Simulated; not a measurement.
# Simulated STM of Ir(110)-(1x3)-O, hollow site, part 3 of 3

What would an STM show on Ir(110)-(1x3)-O, hollow site at several biases?

Plane-wave DFT, PBE-D3(BJ), built-in PAW (the session's first sound run).

So far, work function, upper face (eV): step 2 (relaxation) 5.07; step 3 (images and spectra) 5.06.

### Step 4. Another functional: hamiltonian.xc = "rpbe"

This step: plane-wave DFT, RPBE, built-in PAW; Tersoff-Hamann images, but for the change named below.

The geometry is kept and the functional is RPBE; other changes against the main runs: but for the change named below files and no dispersion term, which doesn't act on the electrons.

Input file input.yaml:

```yaml
crystal:
  lattice:
    - [11.52, 0.0, 0.0]
    - [0.0, 2.7152900398, 0.0]
    - [0.0, 0.0, 22.9305800795]
  atoms:
    - { symbol: Ir, position: [1.7e-09, 0.0, 0.3706840372] }
    - { symbol: Ir, position: [0.3333333317, 0.0, 0.3706840372] }
    - { symbol: Ir, position: [0.6666666667, 0.0, 0.3706840372] }
    - { symbol: Ir, position: [0.1666666667, 0.5, 0.4298907828] }
    - { symbol: Ir, position: [0.5000000017, 0.5, 0.4298907828] }
    - { symbol: Ir, position: [0.8333333317, 0.5, 0.4298907828] }
    - { symbol: Ir, position: [-0.0002818381, 0.0, 0.4851962539] }
    - { symbol: Ir, position: [0.3336151714, 0.0, 0.4851962539] }
    - { symbol: Ir, position: [0.6666666667, 0.0, 0.4864349109] }
    - { symbol: Ir, position: [0.1666666667, 0.5, 0.5461677697] }
    - { symbol: Ir, position: [0.4976099727, 0.5, 0.5530355606] }
    - { symbol: Ir, position: [0.8357233606, 0.5, 0.5530355606] }
    - { symbol: Ir, position: [0.0003987835, 0.0, 0.6014963509] }
    - { symbol: Ir, position: [0.3329345499, 0.0, 0.6014963509] }
    - { symbol: Ir, position: [0.6666666667, 0.0, 0.6007433361] }
    - { symbol: O, position: [0.1666666667, 0.5, 0.6330699188] }
kpoints:
  mp_grid: { grid: [6, 22, 1] }
hamiltonian:
  xc: rpbe
scf:
  occupations: { method: fermi_dirac, width: 0.05 }
  convergence: { dr2_threshold: 1.0e-09 }
  n_extra_bands: 31
efield:
  axis: 3
  dipole_correction: true
  ramp_position: 0.97
  ramp_width: 0.06
output:
  band_densities: [{ e_range: [-0.4, 0] }, { e_range: [0, 0.4] }]
  write_potential: true
  write_density: true
  volumetric_format: npy
```

On the command line:

```
> dft run input.yaml --threads 4 --pin off --max-ram 12288MiB --backend cpu --events-out ev --progress --plain --runs-dir out
```

Numbers of over 12 decimals in the logs are rounded to 6 here.

The log of the run:

```text
[...]
Crystal: 16 atoms, lattice volume = 717.272 Å³
Basis set: ecut = 420 eV, 14111 PW (Γ)
Bands: 162, of which v1, the nominal top of the filled ones, is band 131 counted from 1 (130 counted from 0)
Symmetry: 4 space group operations
[...]
k-points: 48 of 132
[...]
SCF iter   1: F=—  HF=-179788.352436 eV  |F-HF|=—  |Δ(HF+E_count)|=         —  Δρ=1.29e-2  dr2=1.46e1  ethr=1.77e-3  p=-0.107 e·Å  D=-2.70e-2 V/Å  ΔV_dip=0.62 eV  dr2_dipole=4.86e0  V_vac-E_F(+/−)=5.11/4.49 eV  ⟨swp⟩=8.2  Hψ=33021  notcnv=0  defer=351
[...]
SCF iter  12: F=-179788.148221 eV  HF=-179788.148221 eV  |F-HF|=1.05e-9  |Δ(HF+E_count)|=   7.45e-9  Δρ=1.57e-7  dr2=3.57e-10  ethr=1.00e-12  p=-0.050 e·Å  D=-1.26e-2 V/Å  ΔV_dip=0.29 eV  dr2_dipole=1.79e-12  V_vac-E_F(+/−)=4.89/4.60 eV  ⟨swp⟩=19.2  Hψ=28342  notcnv=0
SCF 1 converged in 12 iterations: F = -179788.148221 eV  dr2 = 3.57e-10
[...]
SCF converged after 12 iterations
Free energy (F): -179788.148221 eV
[...]
Internal energy: -179787.965473 eV  (E = F + TS)
E sigma→0 (E₀):  -179788.056847 eV
Entropy (-TS):   -0.182749 eV (-11.422 meV/atom)
Fermi energy:    4.423887 eV
Dipole field:    D = -0.012628 V/Å  (p = -0.050054 e·Å, saw-weighted, corrected)
Work function:   Φ+ = 4.8905 eV   Φ− = 4.6010 eV
[...]
--- Band table (eV; the first three rows and the last of 48) ---
  k-point 0: bands = [... 127 lower, 3.9108, 4.0208, 4.0435, 4.0637, 4.1875, 4.4528, 4.4773, 4.5687, ... 27 higher]
  k-point 1: bands = [... 127 lower, 3.7795, 3.9746, 3.9989, 4.2397, 4.2684, 4.3969, 4.4510, 4.5047, ... 27 higher]
  k-point 2: bands = [... 127 lower, 3.8408, 3.8525, 3.9314, 4.2146, 4.3391, 4.3392, 4.4817, 4.5351, ... 27 higher]
  k-point 47: bands = [... 127 lower, 4.9800, 5.0643, 5.3099, 5.3338, 5.3487, 5.3640, 5.3971, 5.4104, ... 27 higher]
--- Band densities, each state counted as filled ---
  window                                       electrons  max residual (eV)  cut levels
  e_range: [-0.4, 0]                            8.045455             4.2e-6           0
  e_range: [0, 0.4]                             8.212121             3.8e-5           0
```

Wall time 5 min (4 threads of Arm Neoverse V1, shared host); peak memory 6.4 GiB; 20 min of CPU time.

This step gave:

```
energy at zero smearing        : -179788.0568 eV
work function, upper face      : 4.891 eV
work function, lower face      : 4.601 eV
dipole along the normal        : -0.05005 e·Å
decay constant at -0.4 V       : 1.234 Å⁻¹
decay constant at +0.4 V       : 1.147 Å⁻¹
step between the vacuum levels : 0.2895 eV
```

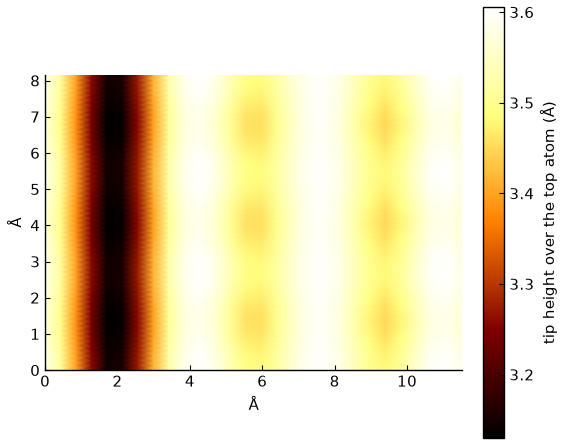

Tip height over the top atom over a1 and a2. Constant current at the density 5.870e-06 e/Å^3, sample bias -0.4 V. The cell is repeated, with its origin at the lower left corner.

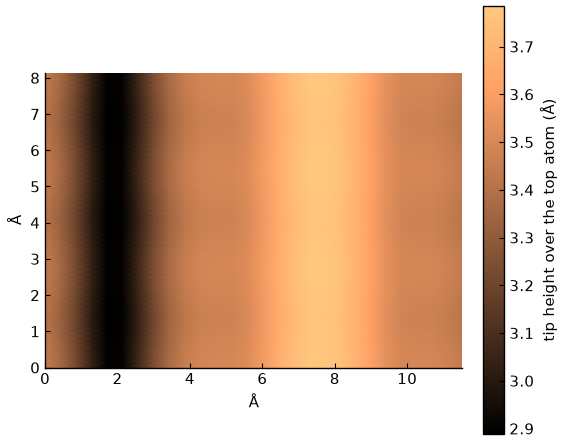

Tip height over the top atom over a1 and a2. Constant current at the density 1.715e-05 e/Å^3, sample bias +0.4 V. The cell is repeated, with its origin at the lower left corner.

The work function comes to 4.89 eV, -0.16 eV from the first level.

### Step 5. Another functional: hamiltonian.xc = "lda"

This step: plane-wave DFT, LDA, built-in PAW; Tersoff-Hamann images, but for the change named below.

The geometry is kept and the functional is LDA; other changes against the main runs: but for the change named below files and no dispersion term, which doesn't act on the electrons.

Edit input.yaml of step 4 so:

```diff
@@ -25,3 +25,3 @@
 hamiltonian:
-  xc: rpbe
+  xc: lda
 scf:
```

The log of the run:

```text
[...]
Crystal: 16 atoms, lattice volume = 717.272 Å³
Basis set: ecut = 420 eV, 14111 PW (Γ)
Bands: 162, of which v1, the nominal top of the filled ones, is band 131 counted from 1 (130 counted from 0)
Symmetry: 4 space group operations
[...]
k-points: 48 of 132
[...]
SCF iter   1: F=—  HF=-175490.586027 eV  |F-HF|=—  |Δ(HF+E_count)|=         —  Δρ=1.44e-2  dr2=1.52e1  ethr=1.77e-3  p=-0.107 e·Å  D=-2.70e-2 V/Å  ΔV_dip=0.62 eV  dr2_dipole=5.07e0  V_vac-E_F(+/−)=5.51/4.89 eV  ⟨swp⟩=8.4  Hψ=33709  notcnv=0  defer=321
[...]
SCF iter  13: F=-175490.308947 eV  HF=-175490.308947 eV  |F-HF|=8.73e-11  |Δ(HF+E_count)|=   3.81e-9  Δρ=1.10e-7  dr2=2.00e-10  ethr=1.00e-12  p=-0.051 e·Å  D=-1.29e-2 V/Å  ΔV_dip=0.30 eV  dr2_dipole=7.04e-14  V_vac-E_F(+/−)=5.44/5.14 eV  ⟨swp⟩=18.2  Hψ=26140  notcnv=0
[...]
SCF 1 converged in 13 iterations: F = -175490.308947 eV  dr2 = 2.00e-10
[...]
SCF converged after 13 iterations
Free energy (F): -175490.308947 eV
[...]
Internal energy: -175490.123119 eV  (E = F + TS)
E sigma→0 (E₀):  -175490.216033 eV
Entropy (-TS):   -0.185828 eV (-11.614 meV/atom)
Fermi energy:    3.914042 eV
Dipole field:    D = -0.012884 V/Å  (p = -0.051069 e·Å, saw-weighted, corrected)
Work function:   Φ+ = 5.4383 eV   Φ− = 5.1429 eV
[...]
--- Band table (eV; the first three rows and the last of 48) ---
  k-point 0: bands = [... 127 lower, 3.3974, 3.5183, 3.5510, 3.5578, 3.6748, 3.9433, 3.9503, 4.0354, ... 27 higher]
  k-point 1: bands = [... 127 lower, 3.2689, 3.4659, 3.5070, 3.7348, 3.7602, 3.8866, 3.9309, 3.9830, ... 27 higher]
  k-point 2: bands = [... 127 lower, 3.3211, 3.3424, 3.4360, 3.7155, 3.8241, 3.8263, 3.9774, 4.0242, ... 27 higher]
  k-point 47: bands = [... 127 lower, 4.4691, 4.5542, 4.7863, 4.8256, 4.8382, 4.8492, 4.8764, 4.8981, ... 27 higher]
--- Band densities, each state counted as filled ---
  window                                       electrons  max residual (eV)  cut levels
  e_range: [-0.4, 0]                            8.060606             3.0e-6           0
  e_range: [0, 0.4]                             8.303030             2.8e-5           0
```

Wall time 5.3 min (4 threads); peak memory 6.3 GiB; 21 min of CPU time.

Numbers from this step:

* energy at zero smearing: -175490.2160 eV
* work function, upper face: 5.438 eV
* work function, lower face: 5.143 eV
* dipole along the normal: -0.05107 e·Å
* decay constant at -0.4 V: 1.302 Å⁻¹
* decay constant at +0.4 V: 1.223 Å⁻¹
* step between the vacuum levels: 0.2954 eV

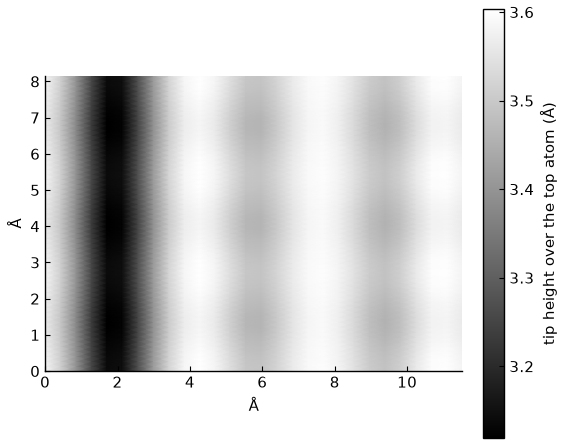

Tip height over the top atom over a1 and a2. Constant current at the density 4.240e-06 e/Å^3, sample bias -0.4 V. The cell is repeated, with its origin at the lower left corner.

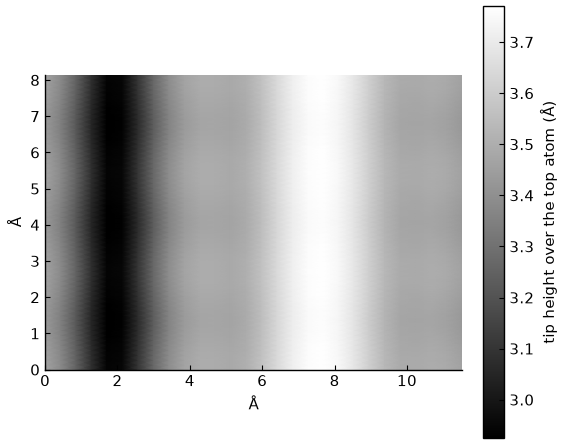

Tip height over the top atom over a1 and a2. Constant current at the density 1.148e-05 e/Å^3, sample bias +0.4 V. The cell is repeated, with its origin at the lower left corner.

The work function comes to 5.44 eV, +0.38 eV from the first level.

### Step 6. Varying the input

This step: plane-wave DFT, PBE-D3(BJ), built-in PAW; Tersoff-Hamann images.

A run with a changed input: it repeats the earlier run that gave the images with kpoints.mp_grid.grid from [6, 22, 1] to [2, 6, 1]; its output block differs too.

Edit input.yaml of step 5 so:

```diff
@@ -23,5 +23,6 @@
 kpoints:
-  mp_grid: { grid: [6, 22, 1] }
+  mp_grid: { grid: [2, 6, 1] }
 hamiltonian:
-  xc: lda
+  xc: pbe
+  dispersion: d3bj
 scf:
```

The log of the run:

```text
[...]
Crystal: 16 atoms, lattice volume = 717.272 Å³
Basis set: ecut = 420 eV, 14111 PW (Γ)
Bands: 162, of which v1, the nominal top of the filled ones, is band 131 counted from 1 (130 counted from 0)
Symmetry: 4 space group operations
[...]
k-points: 8 of 12
[...]
SCF iter   1: F=—  HF=-179591.332466 eV  |F-HF|=—  |Δ(HF+E_count)|=         —  Δρ=1.31e-2  dr2=1.38e1  ethr=1.77e-3  p=-0.107 e·Å  D=-2.70e-2 V/Å  ΔV_dip=0.62 eV  dr2_dipole=4.62e0  V_vac-E_F(+/−)=5.19/4.57 eV  ⟨swp⟩=9.0  Hψ=5594  notcnv=0  defer=50
[...]
SCF iter  13: F=-179591.145142 eV  HF=-179591.145142 eV  |F-HF|=8.15e-10  |Δ(HF+E_count)|=   2.33e-9  Δρ=1.49e-7  dr2=3.73e-10  ethr=1.00e-12  p=-0.050 e·Å  D=-1.27e-2 V/Å  ΔV_dip=0.29 eV  dr2_dipole=4.06e-12  V_vac-E_F(+/−)=5.05/4.76 eV  ⟨swp⟩=3.0  Hψ=2480  notcnv=0
SCF 1 converged in 13 iterations: F = -179591.145142 eV  dr2 = 3.73e-10
[...]
SCF converged after 13 iterations
Free energy (F): -179591.145142 eV
[...]
Internal energy: -179590.937141 eV  (E = F + TS)
E sigma→0 (E₀):  -179591.041142 eV
Entropy (-TS):   -0.208002 eV (-13.000 meV/atom)
Fermi energy:    4.279742 eV
Dipole field:    D = -0.012739 V/Å  (p = -0.050498 e·Å, saw-weighted, corrected)
Work function:   Φ+ = 5.0536 eV   Φ− = 4.7615 eV
[...]
--- Band table (eV; the first three rows and the last of 8) ---
  k-point 0: bands = [... 127 lower, 3.7645, 3.9068, 3.9263, 3.9479, 4.0440, 4.3092, 4.3314, 4.4162, ... 27 higher]
  k-point 1: bands = [... 127 lower, 3.5827, 3.6802, 3.8212, 3.9562, 4.0816, 4.1384, 4.2122, 4.3636, ... 27 higher]
  k-point 2: bands = [... 127 lower, 4.0383, 4.1189, 4.2119, 4.2486, 4.4676, 4.5110, 4.6028, 4.6566, ... 27 higher]
  k-point 7: bands = [... 127 lower, 4.8630, 4.9699, 5.1804, 5.2198, 5.2373, 5.2385, 5.2697, 5.2932, ... 27 higher]
--- Band densities, each state counted as filled ---
  window                                       electrons  max residual (eV)  cut levels
  e_range: [-0.4, 0]                            8.833333             3.6e-6           0
  e_range: [0, 0.4]                             8.666667             7.2e-5           0
```

Elapsed: 43 s, on 4 threads; peak memory 2.6 GiB.

```
                                      quantity  this run  earlier run  difference
                work function, upper face (eV)     5.054        5.055     -0.0019
                work function, lower face (eV)     4.761        4.769     -0.0079
                 dipole along the normal (e·Å)  -0.05050     -0.04945     -0.0010
                decay constant at -0.4 V (Å⁻¹)     1.259        1.255      0.0041
corrugation at -0.4 V, setpoint from 3.5 Å (Å)    0.5557       0.4951       0.061
                decay constant at +0.4 V (Å⁻¹)     1.179        1.171      0.0076
corrugation at +0.4 V, setpoint from 3.5 Å (Å)    0.8141       0.8942      -0.080
```

What moves beyond 0.01 in its unit (for the dipole 0.5 % and 5e-5 e·Å, for corrugations under 0.1 Å a tenth of their size): corrugation at +0.4 V, setpoint from 3.5 Å (-0.0801 Å), corrugation at -0.4 V, setpoint from 3.5 Å (+0.0605 Å) and dipole along the normal (-0.00104 e·Å).

The change shows in the results, which are not taken further.

### Step 7. A changed input

An input spoilt on purpose, to show how the run answers: it repeats the earlier run that gave the images with efield.axis from 3 to 2, and scf.max_iter set to 60; its output block differs too.

Edit input.yaml of step 6 so:

```diff
@@ -23,3 +23,3 @@
 kpoints:
-  mp_grid: { grid: [2, 6, 1] }
+  mp_grid: { grid: [6, 22, 1] }
 hamiltonian:
@@ -31,4 +31,5 @@
   n_extra_bands: 31
+  max_iter: 60
 efield:
-  axis: 3
+  axis: 2
   dipole_correction: true
```

The log of the run:

```text
scf.n_extra_bands = 31 over 131 filled bands (N_el = 261.0): the run solves 162 bands
Engine: dft, aarch64-unknown-linux-gnu
Pseudopotentials: kind: paw
Pseudopotential: Ir, paw, valence charge 17, recommended cutoff 420 eV (normal), Ir.paw
Pseudopotential: O, paw, valence charge 6, recommended cutoff 420 eV (normal), O.paw
Functional definition: PBE
  parameter kappa = 0.804
  parameter beta = 0.066725
  exchange = pbe_x(kappa = kappa, mu = beta*pi^2/3)
  correlation = pbe_c(beta = beta)
Crystal: 16 atoms, lattice volume = 717.272 Å³
Basis set: ecut = 420 eV, 14111 PW (Γ)
Bands: 162, of which v1, the nominal top of the filled ones, is band 131 counted from 1 (130 counted from 0)
Symmetry: 2 space group operations
k-points: 48 of 132 (time reversal used)
Non-local potential: Ir, projectors of the file, l = 0: 3, l = 1: 2, l = 2: 2, l = 3: 1
Non-local potential: O, projectors of the file, l = 0: 2, l = 1: 2, l = 2: 1
PAW form: soft (Blöchl's): semilocal exchange-correlation on the pseudo side does not see the compensation charge
PAW one-centre angular grid: Ir, 590 points (default); XC on 64 Gauss nodes
PAW one-centre angular grid: O, 110 points (default); XC on 64 Gauss nodes
Initial density: superposition of atomic densities (neutral atoms: chi_scale 0, normalization atom), corrected by the library's trained network
Initial wavefunctions: pseudopotential atomic-orbital guess
Functional: x = pbe(κ = 0.804, μ = 0.219515), c = pbe(β = 0.066725)
Error: efield: ion 0 (Ir) at fractional coordinate 0.0000 along the field axis lies inside the sawtooth ramp with 2 of the planes that the density is read on at each end, [0.8700, 0.1300] — the ramp must sit in vacuum (an ion there feels the fictitious reversed slope); set or move the ramp (efield.ramp_position / ramp_width) or move the geometry
```

Wall time 0.71 s (4 threads); peak memory 2.4 GiB.

The input was rejected at the start.

The program's message: “Error: efield: ion 0 (Ir) at fractional coordinate 0.0000 along the field axis lies inside the sawtooth ramp with 2 of the planes that the density is read on at each end, [0.8700, 0.1300] — the ramp m …”

The fault put into the input: the field along an axis without vacuum.

### Step 8. Summary of results

```json
{
  "work function": "5.06 eV",
  "filled states, sample bias -0.05 V, setpoint the mean density at 3.5 Å": "corrugation 0.64 Å, highest over Ir",
  "filled states, sample bias -0.4 V, setpoint the mean density at 3.5 Å": "corrugation 0.50 Å, highest over Ir",
  "filled states, sample bias -1.2 V, setpoint the mean density at 3.5 Å": "corrugation 0.45 Å, highest over Ir",
  "empty states, sample bias +0.05 V, setpoint the mean density at 3.5 Å": "corrugation 0.46 Å, highest over Ir",
  "empty states, sample bias +0.4 V, setpoint the mean density at 3.5 Å": "corrugation 0.89 Å, highest over Ir",
  "empty states, sample bias +1.2 V, setpoint the mean density at 3.5 Å": "corrugation 0.34 Å, highest over Ir"
}
```

**Reading.** The bright spots lie over Ir in the filled states and over Ir in the empty states, with corrugations from 0.34 to 0.89 Å. Between 3 and 5 Å the density falls as exp(−2κz) with κ from 1.16 to 1.28 Å⁻¹, so the current drops by a factor of 10 to 13 per ångström. Windows of 0.1 eV or less hold few states of the mesh, so their images are sensitive to sampling. The Tersoff-Hamann model takes an s-wave tip and leaves out forces between tip and sample. The in-plane cell was held at the value typed in, not relaxed. Spin-orbit coupling is left out, which matters for the bands of elements this heavy.

[Logs are printed without paths, hosts, clocks, repeated set-up lines and the standing remarks that a program may print on its own settings, such as how far it seeks lower states.]

[Hosts, paths, dates, database ids (printed as entryN), source tags and the programs' standing remarks are cut or masked in the printed files.]
